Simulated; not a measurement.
**AgAuSe$_{2}$: single-point calculation (part 1 of 2)**

AgAuSe$_{2}$ (4 atoms in the cell), computed with DFT PBE+U, scalar-relativistic, plane waves, PAW, Ueff = 3 eV on Au atom 2 d, spin-polarised.

The structure was built on a prototype by a generator; it need not be a known phase. It belongs to a series of runs on one base structure; here: random orbitals: random, more filling. Figures and captions count atoms from 1; the log counts them from 0 in places.

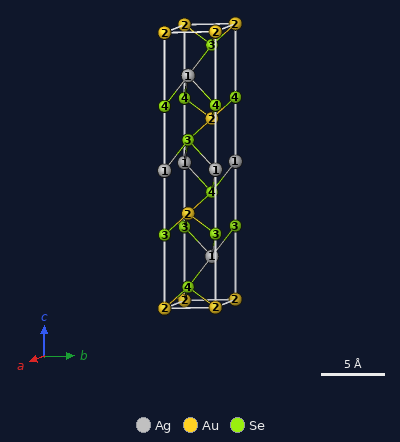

Fig. 1: The structure as given in the input (ball-and-stick view of the cell 3 times as large as that of the calculation, set on its symmetry axes, seen slightly off an axis; atoms are numbered from 1 in the order of the input). An atom can appear more than once, as a periodic image. Near neighbours in the periodic cell (some may lie outside the picture): Ag has 6 Se at 3.27 Å; Au has 6 Se at 2.81 Å; Se has 3 Ag at 3.27 Å and 3 Au at 2.81 Å.

**Key numbers**

```csv
quantity,value
outcome,converged
space group (tolerance 0.01 Å),R-3m (166)
electrons treated,70
free energy,−31677.0379 eV
Fermi energy,7.964 eV
gap on the k-point mesh,none (metallic)
net moment of the cell,0.00 μB
integrated absolute moment,0.00 μB
pressure,−9.15 GPa
largest force (length of the vector),0.139 eV/Å
hardware,"2 threads of Arm Neoverse V2, 112 GiB of memory available, shared host"
wall time,45 s (CPU time 88 s)
peak memory,0.86 GiB
```

The program warns: some starting moments were not kept; the typed occupations were not kept; the occupation matrices lower the symmetry. Spin–orbit coupling is left out, which matters for Au. The cell is under a tension of 9.2 GPa at this level, so it is not at its equilibrium volume.

**The input**
```yaml
crystal:
  lattice:
    - [2.06276648, 1.19093878, 7.48862946]
    - [-2.06276648, 1.19093878, 7.48862946]
    - [0.0, -2.38187756, 7.48862946]
  atoms:
    - { symbol: Ag, position: [0.5, 0.5, 0.5] }
    - { symbol: Au, position: [0.0, 0.0, 0.0], spin: 1.0 }
    - { symbol: Se, position: [0.2667, 0.2667, 0.2667] }
    - { symbol: Se, position: [0.7333, 0.7333, 0.7333] }
basis:
  ecutwfc: 420
  ecutrho_ratio: 4
kpoints:
  mp_grid: { grid: [5, 5, 5] }
hamiltonian:
  xc: pbe
  hubbard:
    sites:
      - { site: 1, l: d, u_eff: 3.0, starting_ns: [{ spin: up, occupation_matrix: s1up }, { spin: down, occupation_matrix: s1down }] }
    double_counting: amf
    occupation_matrices:
      s1up:
        matrix:
          - [0.97, 0.0, 0.0, 0.0, 0.0]
          - [0.0, 0.97, 0.0, 0.0, 0.0]
          - [0.0, 0.0, 0.97, 0.0, 0.0]
          - [0.0, 0.0, 0.0, 0.97, 0.0]
          - [0.0, 0.0, 0.0, 0.0, 0.97]
      s1down:
        matrix:
          - [0.96991, 0.003, -0.00197, 0.00394, 0.00779]
          - [0.003, 0.87386, 0.06309, -0.12618, -0.24935]
          - [-0.00197, 0.06309, 0.9286, 0.0828, 0.16364]
          - [0.00394, -0.12618, 0.0828, 0.80439, -0.32728]
          - [0.00779, -0.24935, 0.16364, -0.32728, 0.32324]
    ns_hold: { iters: 12 }
scf:
  occupations: { method: gaussian, width: 0.05 }
  lower_state_search: "off"
  max_iter: 150
output:
  forces: true
  stress: true
  eigenvalues: true
  populations: true
  hubbard: { sites: [{ site: 1, l: d }] }
magnetization:
  spin_polarized: true
```

Run as:
```bash
dft run input.yaml --threads 2 --pin off --max-ram 3072MiB --backend cpu --events-out ev --progress --plain --runs-dir out
```

**The program's output**
```
Warning: crystal.symmetry: narrowed to the stabiliser of the occupation matrices — unitary ops 12 → 2; lowered by the specified shell (site 1, l: d); largest admitted image defect 4.4e-16, smallest excluded 4.4e-1 — at a splitting's scale: the group the occupation matrices' own texture admits
basis.fft_grid_basis auto: the FFT boxes are laid along the combinations [[1, 0, -1], [0, 1, -1], [0, 0, 1]] of the cell's own vectors, 4.126, 4.126 and 7.858 Å long. The dense box has 30×30×54 points. Along the cell's own vectors, as sized, it would have 54×54×54, 3.24 times as many. Of the 12 symmetry operations that the crystal satisfies within crystal.symmetry.tolerance (time reversal apart; of a slab, those that keep its plane) the dense box along the cell's own vectors carries 12, and the one as laid loses 8 of those. basis.fft_grid_basis: typed keeps the cell's own vectors: state it where this run's energies or levels are differenced outside the engine with another run's, or held beside a run that keeps those vectors.
Ag: projections on atomic orbitals take those of the free atom [Ar 3d10] 4s2 4p6 4d10 5s1, of charge +0.00 (hamiltonian.pseudopotentials.projection_atoms); the dataset's partial waves leave at most 1.2e-5 of an orbital's norm unspanned inside its sphere
Au: projections on atomic orbitals take those of the free atom [Kr 4d10 4f14] 5s2 5p6 5d10 6s1, of charge +0.00 (hamiltonian.pseudopotentials.projection_atoms); the dataset's partial waves leave at most 9.9e-5 of an orbital's norm unspanned inside its sphere
Se: projections on atomic orbitals take those of the free atom [Ar] 3d10 4s2 4p4, of charge +0.00 (hamiltonian.pseudopotentials.projection_atoms); the dataset's partial waves leave at most 2.3e-6 of an orbital's norm unspanned inside its sphere
Engine: dft, aarch64-unknown-linux-gnu
Pseudopotentials: kind: paw
Pseudopotential: Ag, paw, valence charge 19, recommended cutoff 420 eV (normal), Ag.paw
Pseudopotential: Au, paw, valence charge 19, recommended cutoff 420 eV (normal), Au.paw
Pseudopotential: Se, paw, valence charge 16, recommended cutoff 420 eV (normal), Se.paw
Functional definition: PBE
  parameter kappa = 0.804
  parameter beta = 0.06672455060314922
  exchange = pbe_x(kappa = kappa, mu = beta*pi^2/3)
  correlation = pbe_c(beta = beta)
Crystal: 4 atoms, lattice volume = 110.381 Å³
Basis set: ecut = 420 eV, 2143 PW (Γ), FFT grids on a1−a3, a2−a3, a3, exchange–correlation on 60×60×108 points (8 copies of the dense FFT grid, shifted against one another)
Bands: 43, of which v1, the nominal top of the filled ones, is band 35 counted from 1 (34 counted from 0)
Symmetry: 2 space group operations
k-points: 63 of 125
Non-local potential: Ag, projectors of the file, l = 0: 3, l = 1: 2, l = 2: 2, l = 3: 1
Non-local potential: Au, projectors of the file, l = 0: 3, l = 1: 2, l = 2: 2, l = 3: 1
Non-local potential: Se, projectors of the file, l = 0: 2, l = 1: 2, l = 2: 3, l = 3: 1
PAW form: soft (Blöchl's): semilocal exchange-correlation on the pseudo side does not see the compensation charge
PAW one-centre angular grid: Ag, 590 points (default); XC on 64 Gauss nodes
PAW one-centre angular grid: Au, 590 points (default); XC on 64 Gauss nodes
PAW one-centre angular grid: Se, 590 points (default); XC on 64 Gauss nodes
Initial density: superposition of atomic densities (chi_scale 0.1, normalization cell, long waves kept (reshape's long-wave potential 0.29 eV rms))
Starting moments: Σ|m| = 1 μB on 1 of 4 sites
Initial wavefunctions: pseudopotential atomic-orbital guess
Functional: x = pbe(κ = 0.804, μ = 0.2195149727645171), c = pbe(β = 0.06672455060314922)
```
